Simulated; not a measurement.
# Random alloy of the monoclinic HfO2-TiO2 line, x = 0.1875 (96 atoms): from LDA to hybrid functionals, part 2 of 3

What does exact exchange change in random alloy of the monoclinic HfO2-TiO2 line, x = 0.1875 (96 atoms)?

Kohn-Sham DFT, PBE, PAW (set soft_2), plane waves.

The cell: 26 Hf, 6 Ti and 64 O. The host structure and its lattice constant were typed by rule, without a check against the phase diagram. Only the Γ point is sampled, in a cell whose shortest periodic width is 10 Å. The levels lack spin–orbit coupling.

So far. Step 2 (Plane-wave single point): The r.m.s. force component of 0.62 eV/Å and the pressure of 4.2 GPa set the scale for the differences below.

## Step 3: Functional HSE06

HSE06 mixes in a quarter of exact exchange at short range, which counters self-interaction, at a higher cost.

This step: Kohn-Sham DFT, HSE06, PAW (set soft_2), plane waves.

input.yaml reads:

```yaml
crystal:
  lattice:
    - [10.18337, 0.0, 0.0]
    - [0.0, 10.28243, 0.0]
    - [-1.75774, 0.0, 10.39238]
  atoms:
    [... the 96 atom lines of step 2 ...]
kpoints:
  mp_grid: { grid: [1, 1, 1] }
hamiltonian:
  xc: hse06
scf:
  occupations: { method: fixed }
output:
  forces: true
  stress: true
  populations: true
  dos:
    method: { smearing: { sigma: 0.08 } }
    de: 0.1
    projected: { site_lists: { Hf: [Hf], O: [O], Ti: [Ti] } }
  eigenvalues: true
```

Run with:

```sh
dft run input.yaml --threads 4 --pin off --max-ram 8192MiB --backend cpu --events-out ev --progress --plain --runs-dir out
```

Numbers of over 12 decimals in the logs are rounded to 6 here.

Log:

```text
Warning: output.stress: scf.convergence.dr2_threshold = 1e-7 eV (the SCF's general default) is looser than the 1.6e-9 eV advised for a printed stress (1e-10 eV for each atom of the cell: 96, of which 16 are counted). What an SCF threshold leaves in a stress goes as its square root, and in the free energy as the threshold itself, and one threshold admits the most on a small cell: [...]
Warning: output.stress: scf.exx.energy_threshold = 1e-6 eV is looser than the 1.6e-7 eV advised for a stress under a hybrid functional (1e-8 eV for each atom of the cell: 96, of which 16 are counted). Every SCF of the exchange loop can meet its threshold on dr2 while the loop round them stops early: [...]
exact exchange: scf.exx.singularity resolves to wigner_seitz, which cuts the screened interaction at the faces of the exchange supercell's Wigner-Seitz cell, so that each pair interacts once, at the shortest of its separations (the periodic images that this leaves out come, [...]
[...]
davidson cushion auto → on  (no smearing: the cushion is to keep the highest requested band from converging to the state above it; pin scf.eigensolver.cushion to override)
Crystal: 96 atoms, lattice volume = 1088.184 Å³
Basis set: ecut = 420 eV, 21293 PW (Γ), exchange–correlation on 144×144×144 points (8 copies of the dense FFT grid, shifted against one another)
Bands: 680, of which v1, the nominal top of the filled ones, is band 566 counted from 1 (565 counted from 0)
Symmetry: 1 space group operations
[...]
k-points: 1
[...]
SCF iter   1: F=—  HF=-460230.214010 eV  |F-HF|=—  |Δ(HF+E_count)|=         —  Δρ=4.97e-3  dr2=4.64e-1  ethr=1.77e-3  ⟨swp⟩=6.0  Hψ=2804  notcnv=0
[...]
iter 6 solved again at ethr=2.17e-8 eV; its pass at ethr=4.17e-7 eV (dr2=2.45e-4 eV) is discarded
SCF iter   6: F=-460230.168085 eV  HF=-460230.168039 eV  |F-HF|=4.58e-5  |Δ(HF+E_count)|=   1.25e-4  Δρ=2.16e-4  dr2=2.49e-4  ethr=2.17e-8  ⟨swp⟩=3.0  Hψ=3085  notcnv=0
SCF 1 stopped early in 6 iterations: F = -460230.168085 eV  dr2 = 2.49e-4
[...]
Exchange kernel: α = 0.2500, screened, ω = 0.2079 Å⁻¹, Wigner–Seitz truncation, v(0) = 920.3164 eV·Å³, q-mesh 1×1×1, nearest image of the exchange supercell L = 10.18 Å, pair-density grid 50×50×50, without the augmentation charges, whose exchange is taken in its separable form (sized by the pseudopotential files, [...]
Frozen-core exchange: fock
SCF iter   1: F=—  HF=-460231.829627 eV  |F-HF|=—  |Δ(HF+E_count)|=         —  Δρ=2.19e-2  dr2=8.28e0  ethr=2.20e-7  ⟨swp⟩=8.0  Hψ=4092  notcnv=0
[...]
SCF iter   9: F=—  HF=-460229.426181 eV  |F-HF|=—  |Δ(HF+E_count)|=   1.01e-3  Δρ=2.22e-4  dr2=6.93e-4  ethr=3.40e-8  ⟨swp⟩=5.0  Hψ=1855  notcnv=0
SCF iter  10: F=-460229.426038 eV  HF=-460229.426061 eV  |F-HF|=2.28e-5  |Δ(HF+E_count)|=   1.20e-4  Δρ=4.82e-5  dr2=9.54e-5  ethr=3.40e-8  ⟨swp⟩=4.0  Hψ=1606  notcnv=0
SCF 2 stopped early in 10 iterations: F = -460229.426038 eV  dr2 = 9.54e-5
  Residual-converged pass: ⟨swp⟩=4.0  Hψ=2180  notcnv=0  max |occ|·‖R‖ = 5.2e-6 eV (tolerance 6.7e-6 eV)  dr2=9.58e-5  dr2_onsite=3.02e-6  max |Δocc| = 0.0e0
[...]
hybrid outer 1: dexx = +6.640e-1 eV, tail = 1.34e-2 eV
[...]
Frozen-core exchange: fock
SCF iter   1: F=—  HF=-460229.396692 eV  |F-HF|=—  |Δ(HF+E_count)|=         —  Δρ=1.54e-4  dr2=1.82e-4  ethr=5.90e-6  ⟨swp⟩=3.0  Hψ=1502  notcnv=0
[...]
SCF iter   8: F=—  HF=-460229.396812 eV  |F-HF|=—  |Δ(HF+E_count)|=   1.18e-7  Δρ=1.30e-6  dr2=3.59e-8  ethr=1.16e-11  ⟨swp⟩=4.0  Hψ=1842  notcnv=0
SCF iter   9: F=-460229.396812 eV  HF=-460229.396812 eV  |F-HF|=4.66e-10  |Δ(HF+E_count)|=   3.14e-9  Δρ=5.96e-7  dr2=2.88e-9  ethr=1.69e-11 (applied; sched 1.31e-12)  ⟨swp⟩=2.0  Hψ=1496  notcnv=0
SCF 3 converged in 9 iterations: F = -460229.396812 eV  dr2 = 2.88e-9
[...]
hybrid outer 2: dexx = +7.957e-5 eV, tail = 1.73e-6 eV, Δε = 7.55e-3 eV (about 1.93e-4 eV left of the loop's levels), ΔF = 1.44e-2 eV/Å (tail 2.66e-3)
[...]
Frozen-core exchange: fock
SCF iter   1: F=—  HF=-460229.396801 eV  |F-HF|=—  |Δ(HF+E_count)|=         —  Δρ=3.86e-6  dr2=1.39e-7  ethr=7.62e-10  ⟨swp⟩=8.0  Hψ=1639  notcnv=0
[...]
SCF iter   4: F=-460229.396801 eV  HF=-460229.396801 eV  |F-HF|=5.82e-9  |Δ(HF+E_count)|=   4.33e-8  Δρ=8.67e-7  dr2=7.10e-9  ethr=1.11e-11 (applied; sched 1.67e-12)  ⟨swp⟩=11.0  Hψ=1660  notcnv=0
SCF 4 converged in 4 iterations: F = -460229.396801 eV  dr2 = 7.10e-9
[...]
hybrid SCF converged: 3 outer / 23 inner (+6 warm-up), last move |dexx| = 5.13e-8 eV, tail = 2.19e-8 eV
Stability not checked: this state was not tested for a lower state beside it, because the functional holds exact exchange (a hybrid, or Hartree-Fock), whose exchange loop this test does not read (fock_operator; see scf.lower_state_search)
Free energy (F): -460229.396801 eV
Frozen-core exchange: fock
[...]
Internal energy: -460229.396801 eV  (E = F + TS)
E sigma→0 (E₀):  -460229.396801 eV
Fermi energy:    12.240083 eV
[...]
Σ components = -460229.396801   (vs F -460229.396801, Δ=0.00e0)
--- Forces (eV/Å), atoms counted from 1 ---
  atom   1  Hf    -0.25649940     0.42799437     0.69485890
  atom   2  Hf     0.58854098    -0.43774635     0.91916656
  atom   3  Ti     0.89638353    -0.96142824     0.17837718
  atom   4  Hf     1.02756097    -0.74831621     1.07889328
[...]
atom  96  O      0.08670561     0.11320310    -0.10801679
  max |Σ_I F_I| component: 5.72e-5 eV/Å
--- Stress (GPa, compression-positive) ---
       -2.074383      -0.211260       0.531176
       -0.211260      -2.205623       0.066615
        0.531176       0.066614      -1.485453
  P = ⅓ Tr σ = -1.9218 GPa (-19.218 kbar)
--- Band table (eV) ---
[...]
--- Löwdin populations: 96 sites ---
  site symbol       q [e]
     0     Hf     24.4608
     1     Hf     24.4604
     2     Ti     10.3846
[...]
95      O      6.7435
  spilling = 0.002993 (of n_electrons = 1132.000000)
```

Wall time 5 min (4 threads of AMD EPYC 9B45 (Zen 5), shared host); peak memory 5.4 GiB.

The program notes that the exchange threshold is loose for the stress and the SCF threshold is loose for the stress.

Forces differ from the reference by 102 meV/Å r.m.s., 16 % of their size; the pressure by -6.1 GPa and the gap by +1.5 eV. It took 5 min and 29 cycles; the reference's time can't be set against it, since the two runs asked for unlike analyses.

Read from the output:

- free energy: -460229.3968 eV
- free energy per atom: -4794.0562 eV/atom
- SCF cycles: 29
- pressure: -1.922 GPa
- r.m.s. force component: 0.6586 eV/Å
- longest force: 2.79 eV/Å
- Fermi energy: 12.24 eV
- gap (highest filled to lowest empty level): 3.623 eV
- spilling of the projection: 0.002993

Length of the force by element and coordination:

```tsv
element	coordination	atoms	mean length of the force (eV/Å)	spread	least	most
Hf	all	26	0.988	0.341	0.322	1.67
O	all	64	0.997	0.594	0.0894	2.79
O	3	32	1.06	0.712	0.0894	2.79
O	4	32	0.937	0.438	0.133	1.90
Ti	all	6	1.28	0.293	0.753	1.68
```

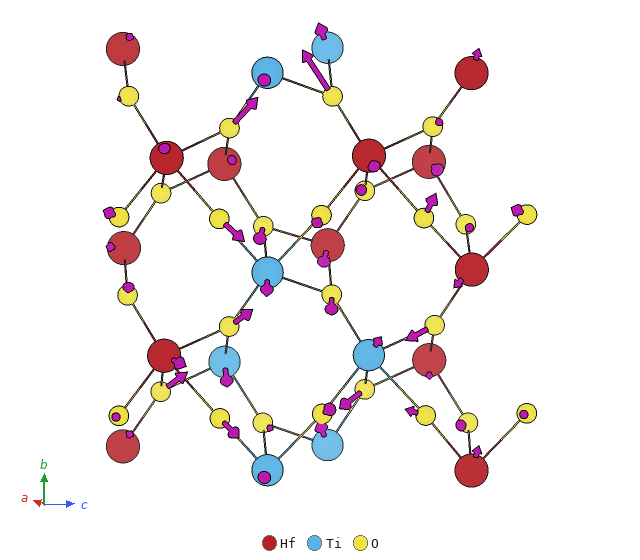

Forces as arrows; the longest in the cell is 2.79 eV/Å. Drawn is a slice 4 Å thick, seen along the normal of the bc plane.

Löwdin charges by element and coordination (they lack the spilled electrons, 0.035 e an atom on average):

```tsv
element	coordination	atoms	mean charge (e)	spread	least	most
Hf	all	26	1.55	0.0085	1.53	1.56
O	all	64	-0.727	0.0249	-0.769	-0.683
O	3	32	-0.704	0.0082	-0.716	-0.683
O	4	32	-0.751	0.0083	-0.769	-0.734
Ti	all	6	1.62	0.0048	1.62	1.63
```

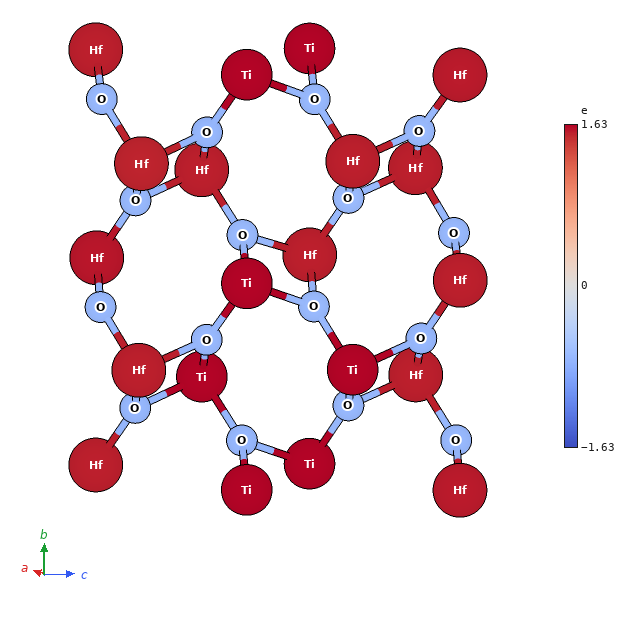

Atoms coloured by Löwdin charge. Drawn is a stretch of 9 Å of the 10 Å that the cell measures along c and a slice 4 Å thick, seen along the normal of the bc plane.

Density of states as counts of states in windows of 1 eV (from the Fermi level), total and the larger projections:

```tsv
from (eV)	to (eV)	total	O p	Hf d	Ti d
-10	-7	0.0	0.0	0.0	0.0
-7	-6	0.5	0.4	0.1	0.0
-6	-5	23.7	16.9	4.4	0.5
-5	-4	83.9	61.0	15.7	3.1
-4	-3	58.9	46.0	7.3	2.2
-3	-2	73.6	61.8	6.4	2.1
-2	-1	83.5	73.5	5.3	2.0
-1	0	58.6	54.7	1.7	0.8
0	1	1.5	1.4	0.0	0.0
1	3	0.0	0.0	0.0	0.0
3	4	13.6	1.2	0.4	11.7
4	5	22.5	2.9	0.8	18.0
```

The curve was stored every 0.10 eV, coarse against its broadening of 0.08 eV, so these counts are rough.

With fixed occupations the program's Fermi level is the highest filled level; weight inside the gap is the broadening of levels at its edges.

Between -26 and -10 eV lie 492 more states.

The stored curve holds about 876 of the 1132 electrons; the rest, give or take the few that broadening carries across the Fermi level, lie in deeper levels below its range.

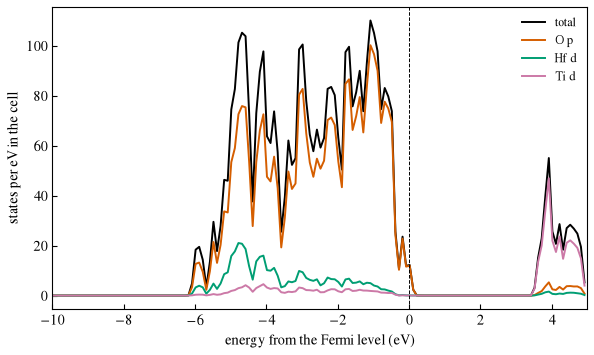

Total and projected density of states, with the broadening of the input.

The levels nearest the highest filled one (over half full), pooled over k-points and spins:

```tsv
level less the highest filled one (eV)	occupation
-0.470	2
-0.459	2
-0.436	2
-0.213	2
-0.170	2
0	2
3.62	0
3.73	0
3.80	0
3.86	0
3.90	0
3.92	0
```

## Step 4: Functional r2SCAN (500 eV)

The meta-GGA r2SCAN uses the kinetic energy density as well as the density and its gradient. Besides, the cutoff goes from 420 to 500 eV.

This step: Kohn-Sham DFT, r2SCAN, PAW (set soft_2), plane waves.

Edit input.yaml of step 3 so:

```diff
@@ -10,3 +10,3 @@
 hamiltonian:
-  xc: hse06
+  xc: r2scan
 scf:
```

Log:

```text
[...]
Crystal: 96 atoms, lattice volume = 1088.184 Å³
Basis set: ecut = 500 eV, 27651 PW (Γ), exchange–correlation on 300×300×320 points (64 copies of the dense FFT grid, shifted against one another)
Bands: 680, of which v1, the nominal top of the filled ones, is band 566 counted from 1 (565 counted from 0)
Symmetry: 1 space group operations
[...]
k-points: 1
[...]
SCF iter   1: F=—  HF=-460658.484265 eV  |F-HF|=—  |Δ(HF+E_count)|=         —  Δρ=1.80e-2  dr2=4.99e0  dr2_τ=6.53e0  ethr=1.77e-3  ⟨swp⟩=4.0  Hψ=1901  notcnv=0  defer=106
[...]
SCF iter  11: F=—  HF=-460659.509846 eV  |F-HF|=—  |Δ(HF+E_count)|=   4.95e-9  Δρ=4.47e-6  dr2=2.36e-7  dr2_τ=3.13e-8  ethr=6.63e-11  ⟨swp⟩=2.0  Hψ=1117  notcnv=0  defer=103
SCF iter  12: F=-460659.509846 eV  HF=-460659.509846 eV  |F-HF|=1.51e-9  |Δ(HF+E_count)|=   1.37e-8  Δρ=1.38e-6  dr2=2.00e-8  dr2_τ=2.94e-9  ethr=8.83e-12  ⟨swp⟩=11.0  Hψ=2785  notcnv=0
SCF 1 converged in 12 iterations: F = -460659.509846 eV  dr2 = 2.00e-8
[...]
SCF converged after 12 iterations
Free energy (F): -460659.509846 eV
[...]
Internal energy: -460659.509846 eV  (E = F + TS)
E sigma→0 (E₀):  -460659.509846 eV
Fermi energy:    12.909850 eV
[...]
Σ components = -460659.509846   (vs F -460659.509846, Δ=0.00e0)
--- Forces (eV/Å), atoms counted from 1 ---
  atom   1  Hf    -0.18851529     0.40951653     0.74826736
  atom   2  Hf     0.52671227    -0.43756438     0.87110126
  atom   3  Ti     0.70669599    -0.89571631     0.08835112
  atom   4  Hf     1.08746063    -0.73083965     1.14272457
[...]
atom  96  O      0.01747425     0.10976158    -0.12515837
  max |Σ_I F_I| component: 7.60e-5 eV/Å
--- Stress (GPa, compression-positive) ---
       -1.601457      -0.202401       0.683561
       -0.202400      -1.696965       0.068104
        0.683560       0.068104      -0.759068
  P = ⅓ Tr σ = -1.3525 GPa (-13.525 kbar)
--- Band table (eV) ---
[...]
--- Löwdin populations: 96 sites ---
  site symbol       q [e]
     0     Hf     24.5094
     1     Hf     24.5101
     2     Ti     10.4830
[...]
95      O      6.7238
  spilling = 0.002736 (of n_electrons = 1132.000000)
```

It took 25 s on 4 threads; peak memory 3.8 GiB; 97 s of CPU time.

Forces differ from the reference by 38 meV/Å r.m.s., 6.1 % of their size; the pressure by -5.6 GPa and the gap by +0.31 eV. It took 25 s and 12 cycles; the reference's time can't be set against it, since the two runs asked for unlike analyses.

## Step 5: Functional LDA

LDA has no gradient correction and tends to overbind.

This step: Kohn-Sham DFT, LDA, PAW (set soft_2), plane waves.

Edit input.yaml of step 4 so:

```diff
@@ -10,3 +10,3 @@
 hamiltonian:
-  xc: r2scan
+  xc: lda
 scf:
```

Log:

```text
[...]
Crystal: 96 atoms, lattice volume = 1088.184 Å³
Basis set: ecut = 420 eV, 21293 PW (Γ)
Bands: 680, of which v1, the nominal top of the filled ones, is band 566 counted from 1 (565 counted from 0)
Symmetry: 1 space group operations
[...]
k-points: 1
[...]
SCF iter   1: F=—  HF=-452808.414994 eV  |F-HF|=—  |Δ(HF+E_count)|=         —  Δρ=2.16e-2  dr2=4.83e0  ethr=1.77e-3  ⟨swp⟩=4.0  Hψ=1858  notcnv=0  defer=103
[...]
SCF iter  12: F=—  HF=-452807.221933 eV  |F-HF|=—  |Δ(HF+E_count)|=   4.73e-8  Δρ=2.99e-6  dr2=1.15e-7  ethr=4.89e-11  ⟨swp⟩=2.0  Hψ=1117  notcnv=0  defer=103
SCF iter  13: F=-452807.221933 eV  HF=-452807.221933 eV  |F-HF|=2.75e-8  |Δ(HF+E_count)|=   1.13e-8  Δρ=1.79e-6  dr2=3.94e-8  ethr=8.83e-12  ⟨swp⟩=11.0  Hψ=2917  notcnv=0
SCF 1 converged in 13 iterations: F = -452807.221933 eV  dr2 = 3.94e-8
[...]
SCF converged after 13 iterations
Free energy (F): -452807.221933 eV
[...]
Internal energy: -452807.221933 eV  (E = F + TS)
E sigma→0 (E₀):  -452807.221933 eV
Fermi energy:    12.883199 eV
[...]
Σ components = -452807.221933   (vs F -452807.221933, Δ=0.00e0)
--- Forces (eV/Å), atoms counted from 1 ---
  atom   1  Hf    -0.14080509     0.46633317     0.66931428
  atom   2  Hf     0.45881862    -0.31968448     0.84596217
  atom   3  Ti     0.70883666    -0.93362270     0.10801771
  atom   4  Hf     1.03243769    -0.76937344     1.04011420
[...]
atom  96  O      0.10937257     0.10079776    -0.11513467
  max |Σ_I F_I| component: 2.52e-5 eV/Å
--- Stress (GPa, compression-positive) ---
       -9.651426      -0.197574      -0.088849
       -0.197574      -9.794183       0.065471
       -0.088849       0.065471      -8.788359
  P = ⅓ Tr σ = -9.4113 GPa (-94.113 kbar)
--- Band table (eV) ---
[...]
--- Löwdin populations: 96 sites ---
  site symbol       q [e]
     0     Hf     24.6624
     1     Hf     24.6638
     2     Ti     10.6183
[...]
95      O      6.6479
  spilling = 0.002705 (of n_electrons = 1132.000000)
```

Elapsed: 13 s, on 4 threads; peak memory 2.1 GiB; 48 s of CPU time.

Forces differ from the reference by 90 meV/Å r.m.s., 15 % of their size; the pressure by -14 GPa and the gap by -0.066 eV.

## Step 6: Functional PBEsol

PBEsol restores the gradient expansion of exchange for slowly varying densities and usually gives shorter bonds in solids than PBE.

This step: Kohn-Sham DFT, PBEsol, PAW (set soft_2), plane waves.

Edit input.yaml of step 5 so:

```diff
@@ -10,3 +10,3 @@
 hamiltonian:
-  xc: lda
+  xc: pbesol
 scf:
```

Log:

```text
[...]
Crystal: 96 atoms, lattice volume = 1088.184 Å³
Basis set: ecut = 420 eV, 21293 PW (Γ), exchange–correlation on 144×144×144 points (8 copies of the dense FFT grid, shifted against one another)
Bands: 680, of which v1, the nominal top of the filled ones, is band 566 counted from 1 (565 counted from 0)
Symmetry: 1 space group operations
[...]
k-points: 1
[...]
SCF iter   1: F=—  HF=-456451.913220 eV  |F-HF|=—  |Δ(HF+E_count)|=         —  Δρ=1.91e-2  dr2=3.49e0  ethr=1.77e-3  ⟨swp⟩=4.0  Hψ=1855  notcnv=0  defer=106
[...]
SCF iter  12: F=—  HF=-456451.041868 eV  |F-HF|=—  |Δ(HF+E_count)|=   2.21e-8  Δρ=2.74e-6  dr2=1.01e-7  ethr=4.67e-11  ⟨swp⟩=2.0  Hψ=1117  notcnv=0  defer=103
SCF iter  13: F=-456451.041868 eV  HF=-456451.041868 eV  |F-HF|=2.49e-8  |Δ(HF+E_count)|=   4.13e-8  Δρ=1.84e-6  dr2=4.37e-8  ethr=8.83e-12  ⟨swp⟩=11.0  Hψ=2908  notcnv=0
SCF 1 converged in 13 iterations: F = -456451.041868 eV  dr2 = 4.37e-8
[...]
SCF converged after 13 iterations
Free energy (F): -456451.041868 eV
[...]
Internal energy: -456451.041868 eV  (E = F + TS)
E sigma→0 (E₀):  -456451.041868 eV
Fermi energy:    13.133236 eV
[...]
Σ components = -456451.041868   (vs F -456451.041868, Δ=0.00e0)
--- Forces (eV/Å), atoms counted from 1 ---
  atom   1  Hf    -0.11784712     0.43905722     0.71428258
  atom   2  Hf     0.43107624    -0.37415248     0.82370376
  atom   3  Ti     0.65318518    -0.90377332     0.07952464
  atom   4  Hf     1.09272378    -0.73943900     1.09207273
[...]
atom  96  O      0.03534721     0.09919066    -0.10857133
  max |Σ_I F_I| component: 2.04e-5 eV/Å
--- Stress (GPa, compression-positive) ---
       -3.466113      -0.204353       0.317929
       -0.204353      -3.450681       0.061369
        0.317929       0.061368      -2.680331
  P = ⅓ Tr σ = -3.1990 GPa (-31.990 kbar)
--- Band table (eV) ---
[...]
--- Löwdin populations: 96 sites ---
  site symbol       q [e]
     0     Hf     24.6378
     1     Hf     24.6388
     2     Ti     10.5964
[...]
95      O      6.6597
  spilling = 0.002723 (of n_electrons = 1132.000000)
```

Run time: 14 s. Hardware: 4 threads; peak memory 2.2 GiB; 51 s of CPU time.

Forces differ from the reference by 48 meV/Å r.m.s., 7.7 % of their size; the pressure by -7.4 GPa and the gap by -0.018 eV.

## Step 7: A run with a doubtful setting

A doubtful change is made on purpose, to see how the program answers.

This step: Kohn-Sham DFT, PBE, PAW (set soft_2), plane waves.

input.yaml, the sections that differ from step 6:

```yaml
hamiltonian:
  xc: pbe
scf:
  occupations: { method: fixed }
  max_iter: 75
output:
  forces: true
basis:
  ecutwfc: "120 eV"
# crystal, kpoints: as in step 6
```

Log:

```text
Warning: basis.ecutwfc = 120 eV is below the records' recommended 420 eV, and the density's cutoff is lower with it unless basis.ecutrho_ratio is high enough to keep the records' density cutoff: compare with a run at a higher cutoff
[...]
Crystal: 96 atoms, lattice volume = 1088.184 Å³
Basis set: ecut = 120 eV, 3229 PW (Γ), exchange–correlation on 80×80×80 points (8 copies of the dense FFT grid, shifted against one another)
Bands: 680, of which v1, the nominal top of the filled ones, is band 566 counted from 1 (565 counted from 0)
Symmetry: 1 space group operations
[...]
k-points: 1
[...]
SCF iter   1: F=—  HF=-456219.414544 eV  |F-HF|=—  |Δ(HF+E_count)|=         —  Δρ=5.91e-1  dr2=2.15e3  ethr=1.77e-3  ⟨swp⟩=5.0  Hψ=2277  notcnv=0  defer=107
[...]
SCF iter  10: F=-454522.498104 eV  HF=-454522.498104 eV  |F-HF|=4.29e-7  |Δ(HF+E_count)|=   7.79e-7  Δρ=5.37e-6  dr2=6.58e-7  ethr=8.83e-11  ⟨swp⟩=4.0  Hψ=1545  notcnv=0
SCF 1 converged in 10 iterations: F = -454522.498104 eV  dr2 = 6.58e-7
[...]
SCF converged after 10 iterations
Free energy (F): -454522.498104 eV
[...]
Internal energy: -454522.498104 eV  (E = F + TS)
E sigma→0 (E₀):  -454522.498104 eV
Fermi energy:    14.998248 eV
[...]
--- Forces (eV/Å), atoms counted from 1 ---
  atom   1  Hf    -4.14354263    -4.98708946    -2.99381354
  atom   2  Hf     9.67180468     1.28804951     4.01727391
  atom   3  Ti     7.96068941    -1.30850602     1.00116027
  atom   4  Hf    -6.47979710     3.34756995    -2.81438844
  atom   5  O     -2.56364362    -0.57373927    -2.28376982
  atom   6  O      1.00658909    -2.50969515     3.07161634
  atom   7  O      0.53469958     1.87118324     2.19505111
  atom   8  O     -2.56610893     1.45499157    -3.31624178
  atom   9  O     -3.96938417    -0.73093667    -3.09023726
  atom  10  O      3.40432402     0.11923564     3.31872465
  atom  11  O      3.00490316     0.67681157     1.76471090
  atom  12  O     -5.65338718    -0.07127461    -2.73468113
  atom  13  Hf    -9.04625927     1.47840292     0.16245938
  atom  14  Ti     6.53218582     0.93871487    -2.04898947
[...]
atom  95  O      3.84429309    -0.45719591     2.39982247
  atom  96  O     -3.45620328     0.14999976    -2.44340771
  max |Σ_I F_I| component: 6.91e-3 eV/Å
```

The job ended after 3.3 s (4 threads; peak memory 0.74 GiB).

The program notes that the cutoff lies under the one recommended for these potentials.

The SCF closed, but on a changed input, so its numbers are not taken as the system's.

The fault in the input: a cutoff far too low (basis.ecutwfc = "120 eV"). The fix is to take out basis.ecutwfc.

How far it lies from the reference, the plane-wave single point:

```
r.m.s. difference of force components : 3991 meV/Å
longest difference of force vectors   : 17860 meV/Å
force difference over r.m.s. force    : 643.6 %
```

(Part 2 of 3 ends here.)

[Logs are printed without paths, hosts, clocks, repeated set-up lines and the standing remarks that a program may print on its own settings, such as how far it seeks lower states.]

[Hosts, paths, dates, database ids (printed as entryN), source tags and the programs' standing remarks are cut or masked in the printed files.]
